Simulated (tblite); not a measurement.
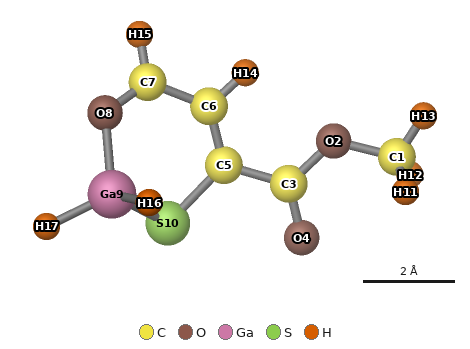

The input geometry (ball-and-stick view, seen at a tilt; atoms are numbered from 1 in the order of the input). Sticks mark near contacts. Bond lengths as drawn: C–C 1.36 to 1.49 Å, C–H 1.08 to 1.11 Å, C–O 1.25 to 1.44 Å, C–S 1.81 Å, Ga–H 1.61 to 1.62 Å, Ga–O 1.85 Å and Ga–S 2.21 Å.

**C5H7GaO3S: geometry relaxation (part 1 of 4)**

The run: geometry relaxation of C5H7GaO3S. Method and program: GFN2-xTB geometry optimisation, gas phase (tblite 0.8.0).

It belongs to a series of runs on one base structure; here: H on C replaced by COOCH3.

### The program's output
```
step      E/eV     max force
  0    -840.87861    3.810
  1    -841.18794    4.042
  2    -841.38747    1.267
  3    -841.48223    0.788
  4    -841.53582    0.682
  5    -841.56721    0.407
  6    -841.59964    0.475
  7    -841.62495    0.498
  8    -841.64707    0.391
  9    -841.66005    0.252
 10    -841.66979    0.200
 11    -841.67810    0.222
 12    -841.68641    0.237
 13    -841.69406    0.201
 14    -841.70050    0.185
 15    -841.70559    0.180
 16    -841.70980    0.174
 17    -841.71383    0.177
 18    -841.71791    0.175
 19    -841.72156    0.146
 20    -841.72460    0.152
 21    -841.72739    0.158
 22    -841.73034    0.152
 23    -841.73360    0.161
 24    -841.73739    0.152
 25    -841.74206    0.208
 26    -841.74744    0.257
 27    -841.75235    0.204
 28    -841.75618    0.173
 29    -841.75956    0.199
 30    -841.76332    0.221
 31    -841.76756    0.209
 32    -841.77133    0.132
 33    -841.77385    0.100
 34    -841.77568    0.109
 35    -841.77770    0.155
 36    -841.77997    0.156
 37    -841.78190    0.115
 38    -841.78324    0.086
 39    -841.78439    0.099
 40    -841.78588    0.145
 41    -841.78786    0.138
 42    -841.79038    0.129
 43    -841.79353    0.148
 44    -841.79803    0.211
 45    -841.80360    0.284
 46    -841.80994    0.191
 47    -841.81344    0.307
 48    -841.81648    0.140
 49    -841.81833    0.107
 50    -841.82091    0.102
 51    -841.82230    0.090
 52    -841.82380    0.096
 53    -841.82499    0.097
 54    -841.82665    0.111
 55    -841.82858    0.129
 56    -841.83037    0.101
 57    -841.83161    0.134
 58    -841.83272    0.076
 59    -841.83355    0.054
 60    -841.83432    0.047
 61    -841.83489    0.057
 62    -841.83572    0.086
 63    -841.83671    0.097
 64    -841.83815    0.114
 65    -841.83991    0.153
 66    -841.84195    0.150
 67    -841.84442    0.146
 68    -841.84673    0.108
 69    -841.84914    0.114
 70    -841.85194    0.161
 71    -841.85429    0.107
 72    -841.85545    0.093
 73    -841.85636    0.087
 74    -841.85712    0.077
 75    -841.85798    0.067
 76    -841.85871    0.057
 77    -841.85942    0.066
 78    -841.85984    0.072
 79    -841.86020    0.057
 80    -841.86054    0.043
 81    -841.86093    0.051
 82    -841.86136    0.052
 83    -841.86180    0.059
 84    -841.86219    0.055
 85    -841.86251    0.053
 86    -841.86280    0.042
 87    -841.86304    0.035
 88    -841.86323    0.031
 89    -841.86335    0.024
 90    -841.86345    0.025
 91    -841.86356    0.026
 92    -841.86369    0.026
 93    -841.86384    0.027
 94    -841.86397    0.029
 95    -841.86410    0.029
 96    -841.86427    0.031
 97    -841.86450    0.034
 98    -841.86477    0.043
 99    -841.86498    0.041
100    -841.86513    0.028
101    -841.86524    0.025
102    -841.86534    0.022
103    -841.86545    0.022
104    -841.86554    0.026
105    -841.86566    0.029
106    -841.86580    0.027
107    -841.86595    0.025
108    -841.86605    0.020
109    -841.86610    0.017
110    -841.86615    0.018
111    -841.86622    0.022
112    -841.86633    0.025
113    -841.86651    0.031
114    -841.86677    0.041
115    -841.86708    0.062
116    -841.86738    0.070
117    -841.86762    0.070
118    -841.86782    0.043
119    -841.86801    0.055
120    -841.86816    0.059
121    -841.86829    0.028
122    -841.86840    0.020
123    -841.86852    0.024
124    -841.86862    0.031
125    -841.86879    0.026
126    -841.86891    0.023
127    -841.86899    0.019
128    -841.86906    0.016
129    -841.86912    0.017
130    -841.86919    0.017
131    -841.86926    0.030
132    -841.86932    0.018
133    -841.86937    0.013
134    -841.86941    0.014
135    -841.86945    0.015
136    -841.86948    0.017
137    -841.86953    0.015
138    -841.86957    0.015
139    -841.86963    0.018
140    -841.86971    0.022
141    -841.86982    0.031
142    -841.86997    0.032
143    -841.87012    0.023
144    -841.87024    0.020
145    -841.87030    0.059
146    -841.87035    0.024
147    -841.87041    0.021
148    -841.87048    0.016
149    -841.87051    0.017
150    -841.87056    0.016
151    -841.87059    0.015
152    -841.87062    0.017
153    -841.87065    0.012
154    -841.87068    0.013
155    -841.87071    0.014
156    -841.87074    0.013
157    -841.87076    0.009
```

### Trajectory as extended XYZ (Å, eV, eV/Å), 47 of the 158 frames kept, from step=0 to step=157
```
17
Properties=species:S:1:pos:R:3:forces:R:3 step=0 energy=-840.87861
C     3.3977   -0.4153    0.5475   -0.4380  -0.4840   0.0960
O     2.0712    0.0418    0.2265   -1.5250  -0.2700  -0.2850
C     1.0132   -0.8442    0.0404    2.0070  -3.2340   0.1740
O     1.1817   -2.0782    0.1273   -0.1230   3.0650  -0.0630
C    -0.3434   -0.3190   -0.2741   -0.8670  -0.6430   0.0220
C    -0.5291    1.0120   -0.4494   -1.8050   1.9800   0.1300
C    -1.8349    1.7112   -0.5380    1.4180  -1.4810   0.6310
O    -2.9150    1.2614   -0.0543    0.7970   0.8190  -0.7860
Ga   -3.0480   -0.3830    0.7835   -1.1990  -0.6920   1.6120
S    -1.6701   -1.5320   -0.5115    2.2530   0.3390  -0.3060
H     3.3768   -0.9811    1.5017    0.0050   0.1690  -0.5260
H     3.7699   -1.0622   -0.2669   -0.1240   0.1930   0.3780
H     4.0534    0.4666    0.6677   -0.6170  -0.3180  -0.1880
H     0.3427    1.6663   -0.4488   -0.1910  -0.1870  -0.1470
H    -1.8524    2.6978   -0.9875    0.0330   0.2390  -0.1200
H    -2.4620   -0.2901    2.2888   -0.1400   0.1670  -0.4860
H    -4.5589   -0.9399    0.7237    0.5160   0.3380  -0.1350
17
Properties=species:S:1:pos:R:3:forces:R:3 step=3 energy=-841.48223
C     3.3689   -0.4235    0.5451   -0.4670   0.0400  -0.1250
O     2.0248    0.0308    0.2177    0.0580   0.1340  -0.0420
C     1.0511   -0.8701    0.0318   -0.3410  -0.6980  -0.1340
O     1.1997   -2.0634    0.1343    0.1790   0.4990  -0.0130
C    -0.3682   -0.3147   -0.2725    0.6440  -0.0580   0.2070
C    -0.5606    1.0428   -0.4316    0.1330   0.2120   0.2580
C    -1.7931    1.7001   -0.5280   -0.1890   0.0350   0.2100
O    -2.8998    1.2764   -0.0792    0.1000  -0.1760  -0.2060
Ga   -3.0969   -0.4099    0.8488   -0.0980  -0.1300   0.2260
S    -1.5686   -1.5160   -0.5196    0.5990  -0.0130   0.1390
H     3.3739   -0.9781    1.4842   -0.1830  -0.0790  -0.0560
H     3.7630   -1.0563   -0.2530   -0.1680  -0.0320   0.0220
H     4.0196    0.4513    0.6579   -0.4850  -0.0130  -0.1350
H     0.3296    1.6576   -0.4589    0.0050   0.0070  -0.1670
H    -1.8447    2.6929   -0.9855    0.2400   0.0940  -0.0130
H    -2.4671   -0.2825    2.2688    0.0170   0.1010  -0.0310
H    -4.5386   -0.9253    0.7162   -0.0440   0.0780  -0.1400
17
Properties=species:S:1:pos:R:3:forces:R:3 step=7 energy=-841.62495
C     3.3064   -0.4272    0.5310    0.1700   0.0270   0.0080
O     1.9994    0.0399    0.2002    0.0580   0.0160  -0.0420
C     1.0512   -0.8864    0.0181    0.1990   0.3320   0.0540
O     1.2379   -2.0628    0.1346    0.0680  -0.2410  -0.0580
C    -0.3088   -0.2996   -0.2461   -0.4960  -0.0370  -0.0180
C    -0.5413    1.0625   -0.3813    0.1270   0.0160   0.0200
C    -1.7850    1.7019   -0.5003    0.1580  -0.0930  -0.0130
O    -2.8997    1.2398   -0.1113    0.1690  -0.0400  -0.1130
Ga   -3.1068   -0.4350    0.8784    0.1260  -0.0570  -0.2520
S    -1.4707   -1.5255   -0.4872   -0.1400  -0.0110   0.2890
H     3.3302   -0.9886    1.4676   -0.2700  -0.0020  -0.0230
H     3.7239   -1.0623   -0.2518   -0.1930  -0.0530  -0.1050
H     3.9305    0.4557    0.6336   -0.0600   0.1450  -0.0050
H     0.3425    1.6729   -0.4890    0.0540   0.1150   0.0120
H    -1.8031    2.6997   -0.9782    0.0240  -0.2160   0.2350
H    -2.4604   -0.2609    2.2716    0.0250   0.0700   0.0930
H    -4.5531   -0.9121    0.6868   -0.0180   0.0290  -0.0840
17
Properties=species:S:1:pos:R:3:forces:R:3 step=10 energy=-841.66979
C     3.2988   -0.4255    0.5253   -0.0630   0.0680  -0.0460
O     1.9982    0.0495    0.1881   -0.0600   0.0520  -0.0240
C     1.0618   -0.8796    0.0187   -0.1630  -0.0860  -0.0730
O     1.2560   -2.0614    0.1238    0.0160   0.1740  -0.0610
C    -0.3157   -0.2991   -0.2313    0.0800  -0.0420   0.0850
C    -0.5186    1.0688   -0.3617    0.0420  -0.1190  -0.0660
C    -1.7660    1.6895   -0.4893    0.0950  -0.0050  -0.0330
O    -2.8837    1.2143   -0.1346    0.1040  -0.0490  -0.0590
Ga   -3.0907   -0.4477    0.8567   -0.1370  -0.0080   0.1460
S    -1.4636   -1.5392   -0.4381   -0.0250  -0.0660   0.1150
H     3.2806   -0.9926    1.4594   -0.0640   0.0610  -0.0410
H     3.6864   -1.0712   -0.2651   -0.0120   0.0280  -0.0070
H     3.8937    0.4766    0.6246    0.1640  -0.0360   0.0420
H     0.3577    1.6923   -0.4973   -0.0370  -0.1030   0.1070
H    -1.7832    2.6859   -0.9503   -0.0090   0.0310   0.1050
H    -2.4560   -0.2443    2.2830   -0.1050   0.0300  -0.1480
H    -4.5627   -0.9043    0.6646    0.1740   0.0710  -0.0410
17
Properties=species:S:1:pos:R:3:forces:R:3 step=14 energy=-841.70050
C     3.2783   -0.4089    0.5113   -0.0180   0.0180  -0.0010
O     1.9819    0.0718    0.1712    0.0070   0.0380  -0.0280
C     1.0544   -0.8730    0.0074    0.1510   0.0390   0.0230
O     1.2760   -2.0481    0.1015    0.0700  -0.1250  -0.0390
C    -0.3173   -0.3132   -0.2075   -0.0720  -0.0270  -0.0800
C    -0.4976    1.0517   -0.3603   -0.1090   0.0280   0.0000
C    -1.7378    1.6763   -0.4872   -0.0740   0.0150   0.0030
O    -2.8533    1.1796   -0.1635   -0.1130  -0.0580   0.0220
Ga   -3.1013   -0.4532    0.8685    0.0690   0.1140  -0.0690
S    -1.4614   -1.5648   -0.3724    0.0340  -0.0520   0.0490
H     3.2295   -0.9797    1.4422    0.0320   0.0500  -0.0160
H     3.6552   -1.0677   -0.2752    0.0220   0.0820   0.0150
H     3.8992    0.4777    0.6256    0.0190  -0.1010  -0.0160
H     0.3708    1.6826   -0.4785    0.1150  -0.1300   0.0650
H    -1.7659    2.6881   -0.9063    0.0510   0.0670   0.0190
H    -2.4767   -0.2222    2.2642   -0.0340   0.0700   0.1120
H    -4.5413   -0.8847    0.6357   -0.1500  -0.0290  -0.0590
17
Properties=species:S:1:pos:R:3:forces:R:3 step=17 energy=-841.71383
C     3.2676   -0.3986    0.5047    0.0940  -0.0230   0.0180
O     1.9764    0.0859    0.1608    0.0500  -0.0720   0.0150
C     1.0627   -0.8724    0.0024   -0.0750  -0.0300  -0.0760
O     1.2936   -2.0482    0.0853    0.0810   0.0780  -0.0180
C    -0.3207   -0.3247   -0.2066   -0.0070   0.0040  -0.0300
C    -0.5003    1.0435   -0.3615    0.0070  -0.0460   0.0440
C    -1.7383    1.6732   -0.4859    0.0290   0.0170   0.0230
O    -2.8534    1.1605   -0.1744   -0.0160   0.1550  -0.0850
Ga   -3.1024   -0.4395    0.8670   -0.0970  -0.0100  -0.0390
S    -1.4575   -1.5846   -0.3380    0.0670  -0.0170   0.0100
H     3.2137   -0.9668    1.4339    0.0150  -0.0250   0.0470
H     3.6473   -1.0549   -0.2785    0.0200  -0.0170  -0.0550
H     3.9106    0.4657    0.6253    0.0080   0.1060  -0.0150
H     0.3885    1.6556   -0.4589   -0.0700  -0.1050   0.0140
H    -1.7537    2.6991   -0.8838   -0.0330  -0.0980   0.0680
H    -2.4932   -0.2025    2.2694   -0.0420   0.0750   0.1010
H    -4.5481   -0.8791    0.6158   -0.0290   0.0060  -0.0220
17
Properties=species:S:1:pos:R:3:forces:R:3 step=20 energy=-841.72460
C     3.2701   -0.3926    0.5009    0.0240  -0.0030  -0.0100
O     1.9776    0.0909    0.1528    0.0270   0.0270   0.0120
C     1.0671   -0.8719   -0.0120    0.0710  -0.0170  -0.0190
O     1.3204   -2.0431    0.0668   -0.0320   0.0060  -0.0480
C    -0.3237   -0.3374   -0.2092    0.0970  -0.0840   0.0530
C    -0.5039    1.0299   -0.3549    0.0110  -0.0690   0.0430
C    -1.7339    1.6702   -0.4799    0.0020  -0.0380   0.0380
O    -2.8589    1.1629   -0.1963   -0.0450   0.0360  -0.0250
Ga   -3.1152   -0.4280    0.8614   -0.0390  -0.0230   0.0780
S    -1.4461   -1.6061   -0.3040   -0.0790  -0.0110   0.0080
H     3.2023   -0.9586    1.4318    0.0800  -0.0280  -0.0090
H     3.6430   -1.0460   -0.2886    0.0510  -0.0410   0.0100
H     3.9187    0.4695    0.6220   -0.0570   0.0710  -0.0140
H     0.3974    1.6189   -0.4400   -0.0350   0.0640  -0.0290
H    -1.7451    2.6992   -0.8546    0.0270   0.0510  -0.0010
H    -2.5164   -0.1726    2.2870   -0.1160   0.0430  -0.0880
H    -4.5607   -0.8732    0.5934    0.0120   0.0170  -0.0010
17
Properties=species:S:1:pos:R:3:forces:R:3 step=24 energy=-841.73739
C     3.2814   -0.3859    0.4940   -0.0020   0.0210  -0.0150
O     1.9874    0.0955    0.1470   -0.0400  -0.1030  -0.0080
C     1.0873   -0.8756   -0.0305   -0.0710  -0.0680   0.0530
O     1.3500   -2.0451    0.0317    0.0690  -0.0800  -0.0580
C    -0.3141   -0.3652   -0.2001   -0.1120   0.1000   0.0250
C    -0.5069    1.0020   -0.3354   -0.0280   0.0870  -0.0150
C    -1.7306    1.6609   -0.4653   -0.0140   0.0030  -0.0210
O    -2.8739    1.1727   -0.2239    0.0560  -0.1130   0.0840
Ga   -3.1395   -0.4203    0.8684    0.0130   0.0260  -0.1300
S    -1.4497   -1.6278   -0.2628    0.0180   0.0720   0.0510
H     3.2160   -0.9556    1.4250    0.0850   0.0340  -0.0370
H     3.6545   -1.0441   -0.2942    0.0590   0.0500   0.0400
H     3.9111    0.4913    0.6136    0.0170  -0.0270  -0.0110
H     0.3931    1.5942   -0.4271   -0.0460   0.0450   0.0000
H    -1.7234    2.7026   -0.8190    0.0890  -0.0890   0.0320
H    -2.5749   -0.1247    2.2867   -0.0580   0.0530   0.0060
H    -4.5750   -0.8630    0.5686   -0.0360  -0.0110   0.0040
17
Properties=species:S:1:pos:R:3:forces:R:3 step=27 energy=-841.75235
C     3.2961   -0.3744    0.4827   -0.0050  -0.0140  -0.0020
O     1.9927    0.0835    0.1411   -0.0810  -0.0900   0.0560
C     1.1025   -0.8954   -0.0416   -0.1480  -0.1350  -0.0390
O     1.3896   -2.0623   -0.0237   -0.1110   0.1000  -0.0290
C    -0.3152   -0.3858   -0.1804    0.0700   0.0280   0.0510
C    -0.5144    0.9814   -0.3150    0.0850   0.0050  -0.0210
C    -1.7319    1.6469   -0.4497    0.0630  -0.0200   0.0220
O    -2.8836    1.1640   -0.2385    0.0830   0.0120   0.0080
Ga   -3.1663   -0.4059    0.8555   -0.0990   0.0030  -0.0680
S    -1.4605   -1.6398   -0.2067    0.1210   0.0210   0.0290
H     3.2564   -0.9466    1.4106    0.0010   0.0320   0.0760
H     3.6854   -1.0338   -0.2930    0.0500   0.0620  -0.1030
H     3.9050    0.5148    0.6012    0.0740   0.0240  -0.0260
H     0.3790    1.5808   -0.4135    0.0220   0.0220   0.0170
H    -1.6814    2.6958   -0.7748   -0.0890  -0.0670   0.0000
H    -2.6618   -0.0575    2.2804   -0.0140   0.0380   0.0410
H    -4.5987   -0.8537    0.5419   -0.0220  -0.0210  -0.0110
17
Properties=species:S:1:pos:R:3:forces:R:3 step=31 energy=-841.76756
C     3.3045   -0.3627    0.4685    0.0370  -0.0060   0.0140
O     1.9830    0.0629    0.1461    0.1010   0.0200   0.0560
C     1.1019   -0.9219   -0.0586    0.1620   0.1190   0.0580
O     1.4042   -2.0808   -0.0911   -0.0890  -0.1660  -0.0380
C    -0.3066   -0.4043   -0.1493   -0.0350   0.0010  -0.0490
C    -0.4990    0.9616   -0.2962    0.0080   0.0390   0.0290
C    -1.7124    1.6269   -0.4286    0.0000   0.0380  -0.0090
O    -2.8711    1.1455   -0.2583   -0.0030  -0.0360   0.0000
Ga   -3.2094   -0.3907    0.8370    0.0370  -0.0050   0.1060
S    -1.4461   -1.6561   -0.1250   -0.0680  -0.0030   0.0530
H     3.2827   -0.9256    1.4053    0.0500   0.0060  -0.0390
H     3.7130   -1.0046   -0.3158   -0.0650   0.0430   0.0010
H     3.9063    0.5375    0.5804   -0.0830  -0.0260  -0.0310
H     0.3850    1.5713   -0.3927    0.1160  -0.0180   0.0040
H    -1.6575    2.6800   -0.7235   -0.0620   0.0610  -0.0520
H    -2.7557    0.0205    2.2763   -0.0480  -0.0260  -0.0620
H    -4.6298   -0.8475    0.5024   -0.0580  -0.0400  -0.0410
```

Time and hardware: the GFN2-xTB geometry optimisation behind this (17 atoms in its input) needed 2.3 s (wall time) on one thread of Arm Neoverse N1, with a peak memory of 0.18 GiB. The host was shared with other jobs.
